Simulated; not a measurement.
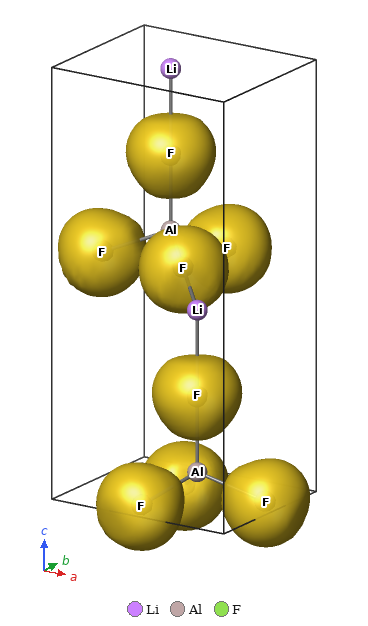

*LiAlF$_{4}$. Isosurface of the electron localisation function at 0.6 (yellow), seen slightly off an axis. Core shells and regions of very low density are left out. Sticks mark near contacts.*

Space group P6₃mc; a structure generated by program, which may or may not match a known phase.

Method: DFT PBE, scalar-relativistic, plane waves, PAW.

Core electrons are frozen (PAW), and the valence fields are smoothed inside the atomic spheres.

What do the ELF domains correspond to?

Answer. The ELF exceeds this value in eight regions on F in which the atom's valence shell and bonds are merged, counted in one cell of 12 atoms. Any copies at cell faces, edges or corners count once.

Values along some short contacts:
Al–F (1.70 Å): the ELF peaks at about 0.80 in the valence shell of F, 0.6 Å from its nucleus, and is about 0.75 at the midpoint. Li–F (1.87 Å): the ELF peaks at about 0.85 in the valence shell of F, 0.6 Å from its nucleus, and falls to about 0 next to Li; a closed-shell, largely ionic contact.

Timing: the PBE cell relaxation behind this (12 atoms in its input) took 2.4 min of wall time on one thread of Arm Neoverse V1, with a peak memory of 0.54 GiB. The host was shared with other jobs. The program was a development build.
